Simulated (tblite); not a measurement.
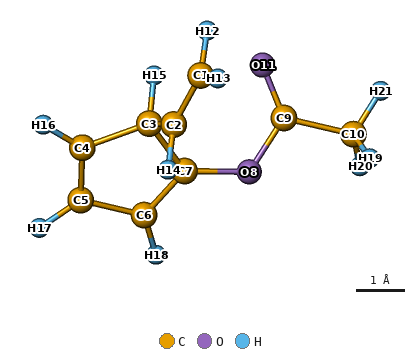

*The structure as given in the input (ball-and-stick view, seen at a tilt; atoms are numbered from 1 in the order of the input).*

Bond lengths as drawn: C–C 1.32 to 1.51 Å, C–H 1.07 to 1.09 Å and C–O 1.20 to 1.37 Å.

Frequency calculation, with input and output: C9H10O2

C9H10O2, computed with GFN2-xTB harmonic vibrations, gas phase (tblite 0.8.0).

Input:
```
{"job": {"kind": "ir", "xc": "GFN2-xTB", "basis": "xTB"}, "charge": 0, "multiplicity": 1}
C     -1.507542     1.921406     0.890273
C     -1.426718     0.605600     0.850759
C     -1.111223    -0.185076    -0.388801
C     -2.096764    -1.287960    -0.629058
C     -1.477613    -2.474644    -0.579575
C     -0.068270    -2.280637    -0.322858
C      0.168731    -0.961239    -0.219687
O      1.388550    -0.410322     0.084242
C      1.749316     0.808646    -0.358171
C      3.103666     1.167836     0.191893
O      1.091862     1.498407    -1.088671
H     -1.346289     2.526587     0.014007
H     -1.726958     2.447313     1.804172
H     -1.574474     0.006268     1.739633
H     -1.046866     0.494021    -1.243259
H     -3.139989    -1.097202    -0.797814
H     -1.926733    -3.442612    -0.711971
H      0.655466    -3.069420    -0.236631
H      3.028004     1.291706     1.270084
H      3.808319     0.365090    -0.009023
H      3.446605     2.093176    -0.260016
```

The first line tells a small driver script what to run in tblite; the rest is the geometry in Å.

Hardware: 2 CPU threads, shared host.

Launched with:
```bash
OMP_NUM_THREADS=2 python <driver script> task.json out
```

Output:
```
mode    cm-1     km/mol
  1      19.9      1.64
  2      41.9      1.84
  3      65.5      0.70
  4      78.7      1.51
  5     112.8      2.04
  6     152.1      3.96
  7     214.5      0.92
  8     305.4      0.87
  9     328.3      1.85
 10     360.5      0.97
 11     404.2      3.70
 12     519.0      1.51
 13     541.9      4.04
 14     563.7     10.08
 15     586.3      8.92
 16     670.3      0.10
 17     711.6     18.73
 18     763.2     20.58
 19     791.0      5.25
 20     834.8      1.67
 21     866.3      4.00
 22     879.4     11.59
 23     899.4     10.74
 24     932.3     12.76
 25     974.7      5.93
 26     998.0     66.25
 27    1003.5     32.94
 28    1017.3      3.12
 29    1027.5     30.68
 30    1045.1      1.74
 31    1090.8      3.86
 32    1138.7      9.27
 33    1156.0     17.84
 34    1169.9    358.84
 35    1182.6     94.79
 36    1204.5     62.02
 37    1261.2     84.77
 38    1284.9     17.78
 39    1327.2     11.12
 40    1366.5     40.48
 41    1408.3      4.12
 42    1443.0     14.94
 43    1444.7     11.90
 44    1555.8     30.02
 45    1636.6     16.62
 46    1708.7     22.30
 47    1779.5    399.60
 48    2953.9      1.42
 49    3030.6      4.09
 50    3043.9      3.17
 51    3059.5     28.20
 52    3070.9      7.53
 53    3103.7     13.51
 54    3128.8     17.75
 55    3131.3     38.75
 56    3146.7     37.91
 57    3151.0     18.71
```

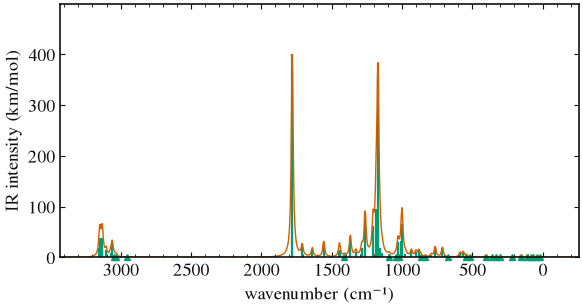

*Harmonic infrared spectrum, unscaled: sticks (degenerate modes added up, dark ones marked on the axis) with a Lorentzian envelope of 16 cm⁻¹ full width, scaled to the tallest stick.*

57 modes from 20 to 3151 cm⁻¹, none imaginary. The strongest line is at 1780 cm⁻¹ (400 km/mol).

Summary:

```json
{"quantity": "outcome", "value": "converged"}
{"quantity": "total energy", "value": "−882.9421 eV"}
{"quantity": "zero-point energy", "value": "102.4830 kcal/mol"}
{"quantity": "wall time", "value": "1.5 s (CPU time 3 s)"}
{"quantity": "peak memory", "value": "0.18 GiB"}
```

Hardware: 2 threads of Intel Xeon Platinum 8259CL. The machine was shared with other jobs.
